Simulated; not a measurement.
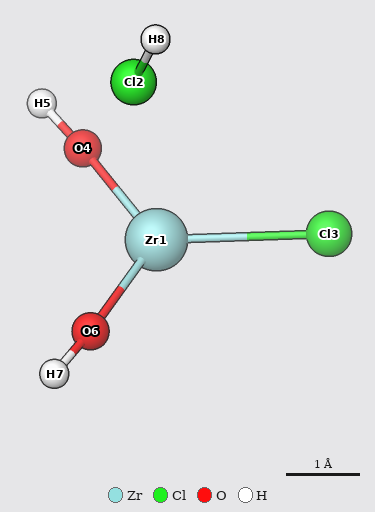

This is the input geometry for a relaxation of ZrH3O2Cl2 (multiplicity 2). A ball-and-stick model, seen from a free direction.

The run was meant to prepare an end point of a later path (reaction) calculation, from a guessed geometry; whether the relaxed structure still is that end point isn't judged here.

All numbers below come from UKS PBE0-D4/def2-SVP.

Input
```yaml
crystal:
  periodic: [false, false, false]
  atoms:
    - { symbol: Zr, position_ang: [-0.058713, -0.108238, -0.615283] }
    - { symbol: Cl, position_ang: [-0.217036, 0.109238, 3.094157] }
    - { symbol: Cl, position_ang: [2.310721, 0.077713, -0.699915] }
    - { symbol: O, position_ang: [-1.149151, 1.451863, -0.752774] }
    - { symbol: H, position_ang: [-1.748355, 2.196614, -0.786115] }
    - { symbol: O, position_ang: [-0.881935, -1.803067, -0.316973] }
    - { symbol: H, position_ang: [-1.338114, -2.622319, -0.130021] }
    - { symbol: H, position_ang: [0.146584, 0.001795, 4.370524] }
magnetization:
  spin_polarized: true
  initial_magnetization: 1
basis:
  gaussian: { orbitals: def2-SVP }
hamiltonian:
  xc: pbe0
  dispersion: d4
relax:
  f_tol: 0.03
  max_steps: 50
```

Command:
```bash
dft run input.yaml --threads 4 --pin off --max-ram 5120MiB --backend cpu --events-out ev --progress --plain --runs-dir out
```

What does the optimiser find from here?

The energy falls by 18.5 kJ/mol in 18 accepted moves (19 points after the start). The largest force component goes from 1.1 to 0.026 eV/Å. The line search rejected the trial step at point 7 of the run, counted from 0. The largest move after the best rigid fit is that of H8, 1.79 Å. By element the largest moves are H 1.79 Å, Cl 1.43 Å, Zr 0.39 Å, O 0.22 Å. Some distances before and after: Zr1–Cl3 2.378 → 2.414 Å, Cl2–H8 1.331 → 1.297 Å, Zr1–O4 1.908 → 1.904 Å. The run took 60 s on 4 threads of AMD EPYC 7B13 (Zen 3), with other jobs on the host, peak memory 0.41 GiB.

Final geometry:

```xyz
8

Zr   -0.1732   -0.1796   -0.2513
Cl   -0.2520    0.3239    3.3957
Cl    2.0353    0.0055    0.7063
O    -1.2056    1.3834   -0.5923
H    -1.8001    2.1184   -0.7405
O    -0.9632   -1.8946   -0.5043
H    -1.4534   -2.7102   -0.6087
H     0.8762    0.2567    2.7586
```

After the run, drawn alike:

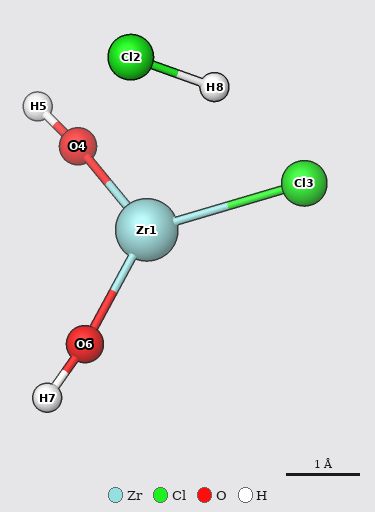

Limits of the set-up: the start holds two separate molecules, 3.7 Å apart at their closest, whose relative position is a soft coordinate.
